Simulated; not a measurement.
# Geometry relaxation, with input and output: Si2NH5Cl

- system: Si2NH5Cl, multiplicity 2
- method: wB97X-V/def2-SVP, UKS

Figures and captions count atoms from 1; the log counts them from 0 in places.

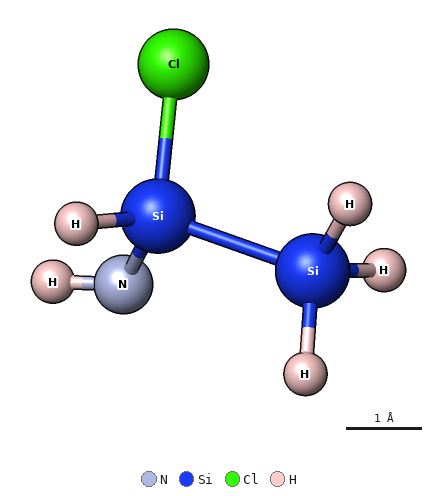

Figure 1. The input geometry (ball-and-stick view, seen at a tilt). Bond lengths as drawn: Cl–Si 2.08 Å, H–N 1.01 Å, H–Si 1.48 to 1.49 Å, N–Si 1.71 Å and Si–Si 2.34 Å.

### Key numbers

```json
{"quantity": "outcome", "value": "converged"}
{"quantity": "total energy", "value": "−1096.383643 hartree"}
{"quantity": "basis functions", "value": "93"}
{"quantity": "largest force", "value": "0.006 eV/Å"}
{"quantity": "⟨S²⟩", "value": "0.755"}
{"quantity": "SCF solution under orbital rotations", "value": "stable"}
{"quantity": "dipole moment", "value": "0.59 D"}
{"quantity": "hardware", "value": "1 thread of AMD EPYC (Zen 5), 176 GiB of memory available, shared host"}
{"quantity": "wall time", "value": "2.5 min"}
{"quantity": "peak memory", "value": "0.45 GiB"}
```

### The input
```yaml
crystal:
  periodic: [false, false, false]
  atoms:
    - symbol: N
      position_ang: [-0.500400, 1.640400, -0.476600]
    - symbol: Si
      position_ang: [-0.088700, 0.024400, -0.834700]
    - symbol: Si
      position_ang: [0.678000, -1.030800, 1.103600]
    - symbol: Cl
      position_ang: [-1.669600, -1.135800, -1.538400]
    - symbol: H
      position_ang: [-0.657600, 2.302300, -1.220500]
    - symbol: H
      position_ang: [0.889100, 0.060000, -1.948200]
    - symbol: H
      position_ang: [0.872200, -2.482600, 0.855100]
    - symbol: H
      position_ang: [-0.336100, -0.853800, 2.179500]
    - symbol: H
      position_ang: [1.962900, -0.432600, 1.555400]
basis:
  gaussian: {orbitals: def2-SVP}
magnetization: {spin_polarized: true, initial_magnetization: 1}
relax: {}
hamiltonian: {xc: {name: wB97X-V}}
```

Run as:
```bash
dft run in.yaml --threads 1 --pin off --max-ram 3480MiB --events-out events.jsonl --progress --plain --runs-dir runs
```

### Log
```
The last accepted step is kept in runs//last_step.txt (removed where the run ends without a failure and the disk answers)
Functional definition: wB97X-V
  name "wB97X-V"
  parameter omega = 0.3/bohr
  parameter cx = 0.167
  parameter cx1 = 0.603
  parameter cx2 = 1.194
  parameter css0 = 0.556
  parameter css1 = -0.257
  parameter cos0 = 1.219
  parameter cos1 = -1.850
  parameter b = 6.0
  parameter c = 0.01
  exchange = spin_sum(e_x_unif_sr(omega)*poly(b97_u_x, 1 - cx, cx1, cx2)) + cx*exact_x_sr(omega) + exact_x_lr(omega)
  correlation = spin_sum(e_c_pw_same_spin*poly(b97_u_same, css0, css1))
      + integral(e_c_pw_opposite_spin*poly(b97_u_opposite, cos0, cos1)) + vv10(b, c)
955 factors; integrals over basis functions are off by at most 3.1e-4 eV
360 factors; integrals over basis functions are off by at most 4.5e-7 eV
mean field evaluation 1: about -29823.5948 eV, gradient 4.0e1 eV
mean field evaluation 2: about -29805.8774 eV, gradient 7.0e1 eV
mean field evaluation 4: about -29832.7848 eV, gradient 4.7e0 eV
mean field evaluation 8: about -29833.4758 eV, gradient 9.4e-1 eV
mean field evaluation 16: about -29833.8515 eV, gradient 5.7e-2 eV
mean field -29833.85156413 eV, -1096.3738228708 hartree, gradient 2.4e-5 eV, S^2 0.752940; 2 other end points of the search recorded, 0 dependent functions left out
the calculation of the forces begins
reference -29833.85156243 eV, -1096.3738228083 hartree; 29, 28 occupied and 64, 65 virtual orbitals, 955 factors
relax step   1: F+E_penalty+E_count = -29833.85156413 eV  Δ(F+E_penalty+E_count) = +0.000e0 eV  max|allowed force component| = 1.399e0 eV/Å  Δτ_max = 0.0000 Å  (77 SCF iters, accepted)
these checks for a lower state are left out or cut short: starts, cluster_reference, orbital_swaps, neighbouring_geometries, increment
955 factors; integrals over basis functions are off by at most 3.2e-4 eV
360 factors; integrals over basis functions are off by at most 4.4e-7 eV
mean field evaluation 32: about -29833.9521 eV, gradient 8.9e-6 eV
mean field -29833.95209945 eV, -1096.3775174758 hartree, gradient 9.3e-6 eV, S^2 0.753366; 0 other end points of the search recorded, 0 dependent functions left out
[... from here on the field's lines of each further geometry are left out, up to the last ...]
relax step   2: F+E_penalty+E_count = -29833.95209945 eV  Δ(F+E_penalty+E_count) = -1.005e-1 eV  max|allowed force component| = 1.518e0 eV/Å  Δτ_max = 0.1949 Å  (59 SCF iters, accepted)
relax step   3: F+E_penalty+E_count = -29833.94262534 eV  Δ(F+E_penalty+E_count) = +9.474e-3 eV  max|allowed force component| = 1.643e0 eV/Å  Δτ_max = 0.1950 Å  (46 SCF iters, rejected (line search))
relax step   4: F+E_penalty+E_count = -29834.01795424 eV  Δ(F+E_penalty+E_count) = -6.585e-2 eV  max|allowed force component| = 3.980e-1 eV/Å  Δτ_max = 0.0974 Å  (44 SCF iters, accepted)
relax step   5: F+E_penalty+E_count = -29834.04772347 eV  Δ(F+E_penalty+E_count) = -2.977e-2 eV  max|allowed force component| = 2.566e-1 eV/Å  Δτ_max = 0.1000 Å  (42 SCF iters, accepted)
relax step   6: F+E_penalty+E_count = -29834.07546457 eV  Δ(F+E_penalty+E_count) = -2.774e-2 eV  max|allowed force component| = 1.844e-1 eV/Å  Δτ_max = 0.1500 Å  (43 SCF iters, accepted)
relax step   7: F+E_penalty+E_count = -29834.08663539 eV  Δ(F+E_penalty+E_count) = -1.117e-2 eV  max|allowed force component| = 2.512e-1 eV/Å  Δτ_max = 0.2000 Å  (41 SCF iters, accepted)
relax step   8: F+E_penalty+E_count = -29834.11477285 eV  Δ(F+E_penalty+E_count) = -2.814e-2 eV  max|allowed force component| = 2.502e-1 eV/Å  Δτ_max = 0.2000 Å  (41 SCF iters, accepted)
relax step   9: F+E_penalty+E_count = -29834.11483284 eV  Δ(F+E_penalty+E_count) = -5.999e-5 eV  max|allowed force component| = 2.246e-1 eV/Å  Δτ_max = 0.0096 Å  (36 SCF iters, accepted)
relax step  10: F+E_penalty+E_count = -29834.10603797 eV  Δ(F+E_penalty+E_count) = +8.795e-3 eV  max|allowed force component| = 8.947e-1 eV/Å  Δτ_max = 0.0590 Å  (43 SCF iters, rejected (line search))
relax step  11: F+E_penalty+E_count = -29834.11680658 eV  Δ(F+E_penalty+E_count) = -1.974e-3 eV  max|allowed force component| = 1.504e-1 eV/Å  Δτ_max = 0.0295 Å  (39 SCF iters, accepted)
relax step  12: F+E_penalty+E_count = -29834.11830469 eV  Δ(F+E_penalty+E_count) = -1.498e-3 eV  max|allowed force component| = 1.140e-1 eV/Å  Δτ_max = 0.0647 Å  (43 SCF iters, accepted)
relax step  13: F+E_penalty+E_count = -29834.11871506 eV  Δ(F+E_penalty+E_count) = -4.104e-4 eV  max|allowed force component| = 2.384e-2 eV/Å  Δτ_max = 0.0216 Å  (33 SCF iters, accepted)
the calculation of the forces begins
reference -29834.11877122 eV, -1096.3836425502 hartree; 29, 28 occupied and 64, 65 virtual orbitals, 955 factors
relax step  14: F+E_penalty+E_count = -29834.11877291 eV  Δ(F+E_penalty+E_count) = -5.785e-5 eV  max|allowed force component| = 5.652e-3 eV/Å  Δτ_max = 0.0039 Å  (32 SCF iters, accepted)
955 factors; integrals over basis functions are off by at most 4.6e-4 eV
360 factors; integrals over basis functions are off by at most 4.5e-7 eV
mean field evaluation 128: about -29834.1182 eV, gradient 5.7e-2 eV
```

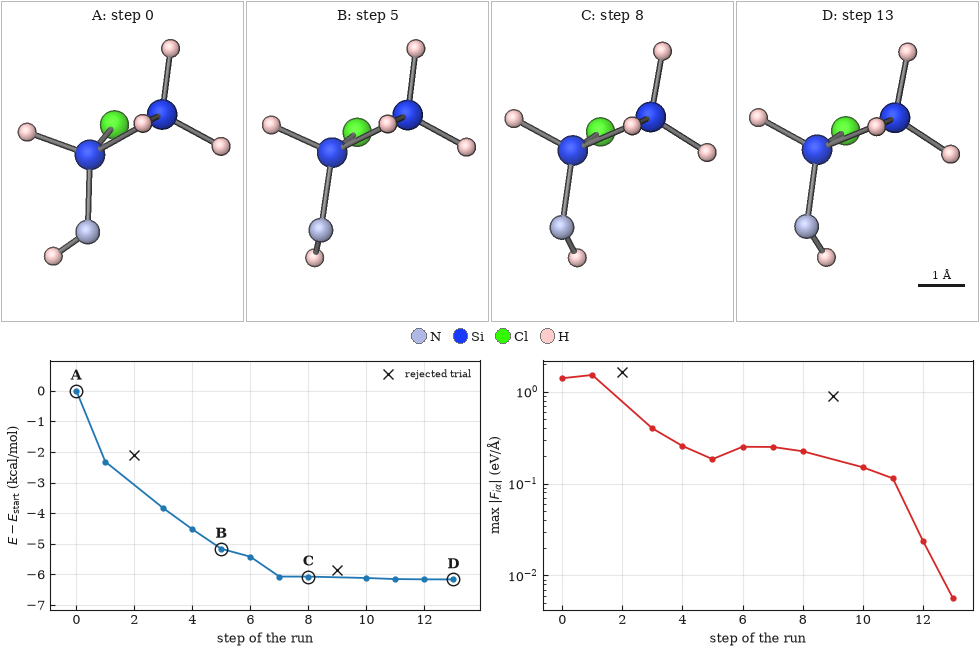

Figure 2. Frames of the relaxation (ball-and-stick view, seen at a tilt) above the curves, on which the letters mark them (the first geometry is step 0 here and step 1 in the log).

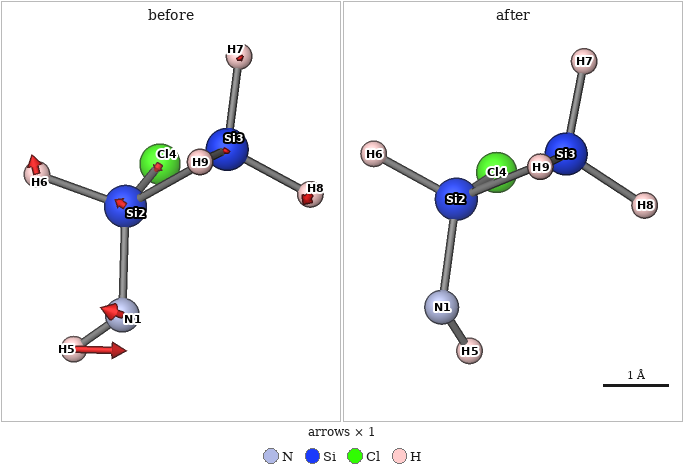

Figure 3. Before (left) and after (right) the relaxation, at one scale (ball-and-stick view, seen at a tilt). The red arrows give the displacements, at true length. The atom that moves furthest after the best rigid fit is H5 (0.84 Å). By element the largest moves are H 0.84 Å, N 0.42 Å, Si 0.21 Å, Cl 0.16 Å. Among the contacts that change: N1–Si2 1.706 → 1.738 Å, N1–H5 1.008 → 1.028 Å, Si2–Si3 2.336 → 2.349 Å, Si3–H7 1.486 → 1.492 Å. Among the angles that change: N1–Si2–Si3 109.4° → 105.0°, Si2–N1–H5 120.3° → 117.2°, Cl4–Si2–H6 105.1° → 107.6°. After 13 geometry steps the energy has fallen by 6.16 kcal/mol. Largest force component: 1.4 eV/Å at the start, 0.0057 eV/Å at the end. The line search rejected the trial steps at points 2, 9 (counted from 0) and went back. (Atoms are counted from 1 in the order of the input.)

```
mean field -29834.11877291 eV, -1096.3836426124 hartree, gradient 3.1e-5 eV, S^2 0.755111; 3 other end points of the search recorded, 0 dependent functions left out
the calculation of the forces begins
reference -29834.11877122 eV, -1096.3836425502 hartree; 29, 28 occupied and 64, 65 virtual orbitals, 955 factors
Total energy: -29834.11877122 eV, -1096.3836425502 hartree
Atom 0 at    -0.141050     1.683033    -0.679561 Å, force     0.000960     0.005652     0.002309 eV/Å
Atom 1 at     0.045366    -0.015914    -0.994885 Å, force     0.001193    -0.005097    -0.000866 eV/Å
Atom 2 at     0.650731    -0.954524     1.072072 Å, force    -0.000597    -0.002651     0.001226 eV/Å
Atom 3 at    -1.681149    -0.997077    -1.630881 Å, force     0.000122     0.000050    -0.000148 eV/Å
Atom 4 at    -1.098516     2.036514    -0.557080 Å, force    -0.001270    -0.000497     0.000174 eV/Å
Atom 5 at     1.075586    -0.189442    -2.051566 Å, force     0.000205     0.000020    -0.001185 eV/Å
Atom 6 at     0.819384    -2.427396     0.903596 Å, force    -0.000159    -0.000139     0.000473 eV/Å
Atom 7 at    -0.444450    -0.688474     2.048947 Å, force     0.000107     0.001184    -0.000430 eV/Å
Atom 8 at     1.923899    -0.355221     1.564557 Å, force    -0.000562     0.001478    -0.001553 eV/Å
Dipole moment:     0.003437     0.024198     0.120331 e Å
```

### Trajectory as extended XYZ (Å, eV, eV/Å), 14 frames, from step=1 to step=14
```
9
Properties=species:S:1:pos:R:3:forces:R:3 step=1 energy=-29833.85156
N    -0.5004    1.6404   -0.4766   -0.0969   0.8759   1.0362
Si   -0.0887    0.0244   -0.8347    0.3136  -1.3987  -0.2606
Si    0.6780   -1.0308    1.1036   -0.0903   0.0490   0.0241
Cl   -1.6696   -1.1358   -1.5384   -0.1293   0.1462   0.0246
H    -0.6576    2.3023   -1.2205   -0.3627   0.4013  -0.6952
H     0.8891    0.0600   -1.9482    0.2956  -0.0193  -0.1149
H     0.8722   -2.4826    0.8551    0.0346  -0.1134  -0.0481
H    -0.3361   -0.8538    2.1795   -0.0647   0.0060   0.0281
H     1.9629   -0.4326    1.5554    0.1002   0.0531   0.0059
9
Properties=species:S:1:pos:R:3:forces:R:3 step=2 energy=-29833.95210
N    -0.4120    1.6733   -0.4795   -0.4230   1.5178  -0.8127
Si   -0.0383    0.0238   -0.8387   -0.0032  -0.7596  -0.0902
Si    0.6774   -1.0429    1.1127   -0.0100   0.0320  -0.0054
Cl   -1.6941   -1.0510   -1.5190    0.0098   0.0752  -0.0471
H    -0.8461    2.2618   -1.2489    0.3391  -0.8569   0.9374
H     0.9761    0.0286   -1.9348    0.0550   0.0222   0.0066
H     0.8603   -2.4989    0.8503    0.0139  -0.0214  -0.0038
H    -0.3469   -0.8540    2.1808   -0.0028  -0.0047  -0.0146
H     1.9734   -0.4491    1.5523    0.0211  -0.0045   0.0297
9
Properties=species:S:1:pos:R:3:forces:R:3 step=3 energy=-29833.94262 accepted=F
N    -0.2833    1.7311   -0.5325   -1.6082   1.1616  -1.5953
Si   -0.0149    0.0255   -0.8363   -0.0387  -0.0808  -0.1767
Si    0.6816   -1.0456    1.1191   -0.0096   0.0116   0.0853
Cl   -1.7079   -0.9764   -1.5405    0.0564   0.0394   0.0203
H    -1.0246    2.1921   -1.2130    1.6291  -1.1200   1.6426
H     1.0144   -0.0143   -1.9226   -0.0149  -0.0169   0.0529
H     0.8583   -2.5033    0.8525   -0.0067   0.0202  -0.0182
H    -0.3535   -0.8546    2.1769    0.0128  -0.0110  -0.0098
H     1.9797   -0.4630    1.5717   -0.0203  -0.0040  -0.0011
9
Properties=species:S:1:pos:R:3:forces:R:3 step=4 energy=-29834.01795
N    -0.3395    1.7132   -0.5067   -0.0837   0.3980  -0.3729
Si   -0.0526    0.0241   -0.8404    0.1876  -0.2750   0.2473
Si    0.6813   -1.0322    1.1104   -0.0544  -0.0051   0.0319
Cl   -1.7260   -0.9946   -1.5314   -0.0756   0.0028  -0.0727
H    -0.9093    2.1902   -1.2297    0.0062  -0.1125   0.3032
H     0.9959   -0.0199   -1.8951    0.0497   0.0383  -0.1443
H     0.8813   -2.4812    0.8206    0.0153  -0.0276   0.0177
H    -0.3512   -0.8737    2.1735   -0.0123  -0.0182   0.0278
H     1.9699   -0.4343    1.5740   -0.0328  -0.0008  -0.0379
9
Properties=species:S:1:pos:R:3:forces:R:3 step=5 energy=-29834.04772
N    -0.2824    1.7385   -0.5848   -0.0856   0.1139  -0.1358
Si   -0.0250    0.0241   -0.8364   -0.1077   0.1482  -0.1088
Si    0.6680   -1.0477    1.1249    0.0865   0.0526   0.0682
Cl   -1.7146   -0.9679   -1.5450   -0.0375  -0.0512  -0.0114
H    -0.9931    2.1872   -1.1914    0.1342  -0.1977   0.2566
H     1.0016   -0.0102   -1.9174    0.0882  -0.0901  -0.0008
H     0.8807   -2.4987    0.8505   -0.0304   0.0126  -0.0410
H    -0.3444   -0.8897    2.2069   -0.0491   0.0092  -0.0317
H     1.9590   -0.4440    1.5680    0.0015   0.0024   0.0047
9
Properties=species:S:1:pos:R:3:forces:R:3 step=6 energy=-29834.07547
N    -0.2226    1.7241   -0.5997   -0.1719   0.0179  -0.1429
Si   -0.0130    0.0077   -0.8745   -0.0139   0.1672  -0.0496
Si    0.6610   -1.0252    1.1141    0.0756   0.0017   0.0542
Cl   -1.7165   -0.9744   -1.5714    0.0243   0.0076  -0.0017
H    -1.0425    2.1647   -1.0515    0.1447  -0.1126   0.1844
H     1.0294   -0.0563   -1.9410    0.0074  -0.0960   0.0059
H     0.8705   -2.4800    0.8601   -0.0222  -0.0053  -0.0185
H    -0.3667   -0.8498    2.1798   -0.0310   0.0138  -0.0349
H     1.9502   -0.4191    1.5593   -0.0129   0.0058   0.0031
9
Properties=species:S:1:pos:R:3:forces:R:3 step=7 energy=-29834.08663
N    -0.1810    1.7115   -0.6071   -0.0446   0.0345  -0.1996
Si    0.0032    0.0068   -0.9128    0.2512  -0.1363  -0.0386
Si    0.6860   -0.9847    1.0928   -0.2329  -0.0293   0.0181
Cl   -1.7188   -0.9643   -1.5765    0.0170   0.0244   0.0171
H    -1.0917    2.1186   -0.8632    0.0219   0.0167   0.1108
H     1.0585   -0.1886   -1.9543   -0.1077   0.1313  -0.0094
H     0.8596   -2.4444    0.8263    0.0580   0.0311   0.0669
H    -0.4203   -0.7876    2.0765    0.0869  -0.0322   0.0660
H     1.9544   -0.3757    1.5935   -0.0498  -0.0403  -0.0312
9
Properties=species:S:1:pos:R:3:forces:R:3 step=8 energy=-29834.11477
N    -0.1463    1.7018   -0.6689   -0.2433   0.0529  -0.0182
Si    0.0440   -0.0050   -0.9640   -0.0096   0.0123  -0.0742
Si    0.6571   -0.9716    1.0841   -0.0125  -0.0218   0.0104
Cl   -1.6870   -0.9747   -1.6079   -0.0119  -0.0119   0.0053
H    -1.1167    2.0611   -0.6733    0.2502  -0.0743   0.0332
H     1.0658   -0.1760   -2.0332    0.0056   0.0081   0.0414
H     0.8325   -2.4416    0.8910    0.0000   0.0203  -0.0045
H    -0.4305   -0.7301    2.0759    0.0031   0.0082  -0.0083
H     1.9310   -0.3724    1.5716    0.0184   0.0062   0.0149
9
Properties=species:S:1:pos:R:3:forces:R:3 step=9 energy=-29834.11483
N    -0.1489    1.7014   -0.6702   -0.2186   0.0438  -0.0186
Si    0.0424   -0.0043   -0.9690    0.0041  -0.0296   0.0207
Si    0.6586   -0.9728    1.0886   -0.0448   0.0181  -0.0859
Cl   -1.6871   -0.9746   -1.6176    0.0015  -0.0055   0.0121
H    -1.1187    2.0603   -0.6698    0.2246  -0.0661   0.0323
H     1.0665   -0.1733   -2.0355    0.0101   0.0053   0.0350
H     0.8291   -2.4435    0.8957    0.0016   0.0221  -0.0008
H    -0.4271   -0.7264    2.0813    0.0051   0.0072  -0.0090
H     1.9349   -0.3754    1.5717    0.0164   0.0047   0.0141
9
Properties=species:S:1:pos:R:3:forces:R:3 step=10 energy=-29834.10604 accepted=F
N    -0.1482    1.7011   -0.6890    0.8634  -0.4341  -0.0349
Si    0.0456   -0.0078   -0.9750   -0.0172   0.1009  -0.1028
Si    0.6476   -0.9658    1.0783    0.0561  -0.0177   0.0562
Cl   -1.6836   -0.9842   -1.6136   -0.0044  -0.0063   0.0008
H    -1.0966    2.0341   -0.6218   -0.8947   0.3706   0.0787
H     1.0695   -0.1665   -2.0417    0.0117  -0.0430   0.0294
H     0.8253   -2.4365    0.8981   -0.0147   0.0093  -0.0168
H    -0.4325   -0.7147    2.0749   -0.0239   0.0089  -0.0211
H     1.9226   -0.3682    1.5649    0.0238   0.0113   0.0105
9
Properties=species:S:1:pos:R:3:forces:R:3 step=11 energy=-29834.11681
N    -0.1460    1.6978   -0.6725   -0.1504   0.0042  -0.0175
Si    0.0415   -0.0071   -0.9755    0.0094  -0.0113   0.0190
Si    0.6554   -0.9683    1.0830   -0.0250   0.0197  -0.0562
Cl   -1.6848   -0.9886   -1.6167    0.0110   0.0140   0.0053
H    -1.1115    2.0608   -0.6412    0.1473  -0.0474   0.0194
H     1.0705   -0.1765   -2.0368   -0.0047   0.0029   0.0214
H     0.8260   -2.4389    0.8949    0.0011   0.0104  -0.0009
H    -0.4325   -0.7176    2.0719    0.0015   0.0051  -0.0024
H     1.9312   -0.3702    1.5681    0.0100   0.0023   0.0119
9
Properties=species:S:1:pos:R:3:forces:R:3 step=12 energy=-29834.11830
N    -0.1422    1.6886   -0.6843   -0.1120   0.0205   0.0240
Si    0.0464   -0.0143   -0.9881   -0.0174   0.0343  -0.0316
Si    0.6516   -0.9573    1.0763    0.0058  -0.0112  -0.0005
Cl   -1.6807   -0.9948   -1.6263    0.0075   0.0001   0.0088
H    -1.1050    2.0422   -0.5795    0.1140  -0.0421  -0.0102
H     1.0737   -0.1839   -2.0491    0.0039  -0.0119   0.0148
H     0.8188   -2.4293    0.8981   -0.0008  -0.0003   0.0030
H    -0.4394   -0.6967    2.0590   -0.0054   0.0045  -0.0065
H     1.9266   -0.3630    1.5690    0.0045   0.0060  -0.0018
9
Properties=species:S:1:pos:R:3:forces:R:3 step=13 energy=-29834.11872
N    -0.1413    1.6850   -0.6801    0.0007  -0.0010  -0.0041
Si    0.0458   -0.0143   -0.9952    0.0170  -0.0014   0.0238
Si    0.6505   -0.9546    1.0717    0.0035   0.0010   0.0015
Cl   -1.6799   -0.9961   -1.6273   -0.0236  -0.0105  -0.0128
H    -1.0999    2.0364   -0.5593    0.0023   0.0001   0.0015
H     1.0759   -0.1913   -2.0511    0.0027   0.0071  -0.0054
H     0.8197   -2.4274    0.9022   -0.0013   0.0015  -0.0014
H    -0.4447   -0.6901    2.0491    0.0002   0.0019  -0.0020
H     1.9237   -0.3561    1.5653   -0.0016   0.0014  -0.0010
9
Properties=species:S:1:pos:R:3:forces:R:3 step=14 energy=-29834.11877
N    -0.1411    1.6830   -0.6796    0.0010   0.0057   0.0023
Si    0.0454   -0.0159   -0.9949    0.0012  -0.0051  -0.0009
Si    0.6507   -0.9545    1.0721   -0.0006  -0.0027   0.0012
Cl   -1.6811   -0.9971   -1.6309    0.0001   0.0001  -0.0001
H    -1.0985    2.0365   -0.5571   -0.0013  -0.0005   0.0002
H     1.0756   -0.1894   -2.0516    0.0002   0.0000  -0.0012
H     0.8194   -2.4274    0.9036   -0.0002  -0.0001   0.0005
H    -0.4445   -0.6885    2.0489    0.0001   0.0012  -0.0004
H     1.9239   -0.3552    1.5646   -0.0006   0.0015  -0.0016
```

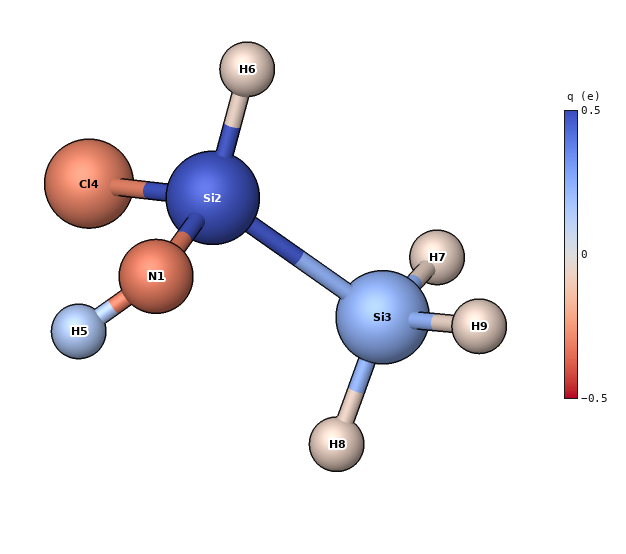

Figure 4. Mulliken charges, as the colour of each atom (ball-and-stick view, seen at a tilt; atoms are numbered from 1 in the order of the input). By element: N −0.31, Si +0.22 to +0.47, Cl −0.29 and H −0.06 to +0.14 e.
